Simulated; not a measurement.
Given this structure, the geometry relaxed with the program, DFT PBE, scalar-relativistic, plane waves, PAW; the starting structure was generated, so it need not be a known form of this composition, written in its standard cell:

```cif
data_structure
_symmetry_space_group_name_H-M 'P 1'
_symmetry_Int_Tables_number 1
_cell_length_a 4.2435
_cell_length_b 4.2435
_cell_length_c 7.5742
_cell_angle_alpha 90.000
_cell_angle_beta 90.000
_cell_angle_gamma 90.000
_cell_volume 136.39
loop_
_atom_site_label
_atom_site_type_symbol
_atom_site_fract_x
_atom_site_fract_y
_atom_site_fract_z
_atom_site_occupancy
Al1 Al 0.00000 0.50000 0.80584 1
Al2 Al 0.50000 0.00000 0.19416 1
As1 As 0.00000 0.00000 0.00000 1
As2 As 0.50000 0.50000 0.00000 1
As3 As 0.00000 0.50000 0.48668 1
As4 As 0.50000 0.00000 0.51332 1
```

Predict the [221] zone-axis pattern (200 kV, kinematic, B = 0.5 Å²).

The spots form a centred rectangular net whose two shortest vectors correspond to d = 3.00 Å and 2.83 Å, 61.9° apart. They are -1 1 0 and -1 0 2. The pattern has symmetry 2mm. Reflections such as 1 1 -4, 1 -3 4, 3 -1 -4 are allowed by the space group alone, but for these atoms absent or too weak to see.

Strongest reflections with d > 0.89 Å, one of each family (|F|² from tabulated Gaussian fits of the electron scattering factors, times a small damping for the curvature of the Ewald sphere):

```tsv
hkl	d (Å)	I (strongest = 100)
2 -2 0	1.500	100
2 0 -4	1.413	57
1 -1 0	3.001	24
1 0 -2	2.826	18
2 -1 -2	1.697	5
2 1 -6	1.051	5
```

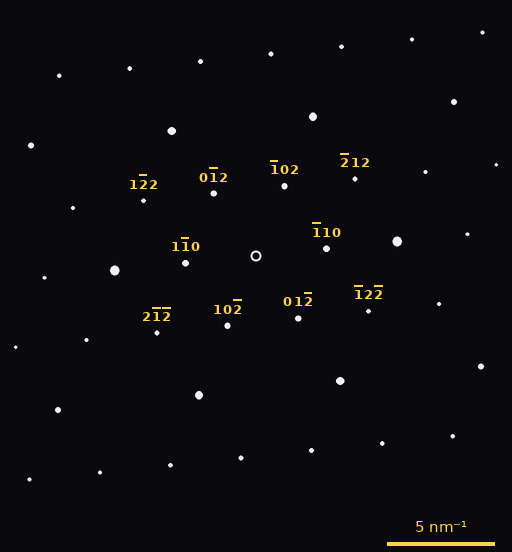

Calculated pattern, seen from the source side with [221] pointing towards the source.

Cost: the PBE cell relaxation behind this (6 atoms in its input) took 2.5 min of wall time on one thread of Intel Xeon Platinum 8259CL (Skylake/Cascade Lake), with a peak memory of 0.67 GiB. The command was `dft run input.yaml --threads 1 --pin off --max-ram 2560MiB --backend cpu --events-out ev --progress --plain --runs-dir out`. The host was shared, so the time is rough. The program was a development build.
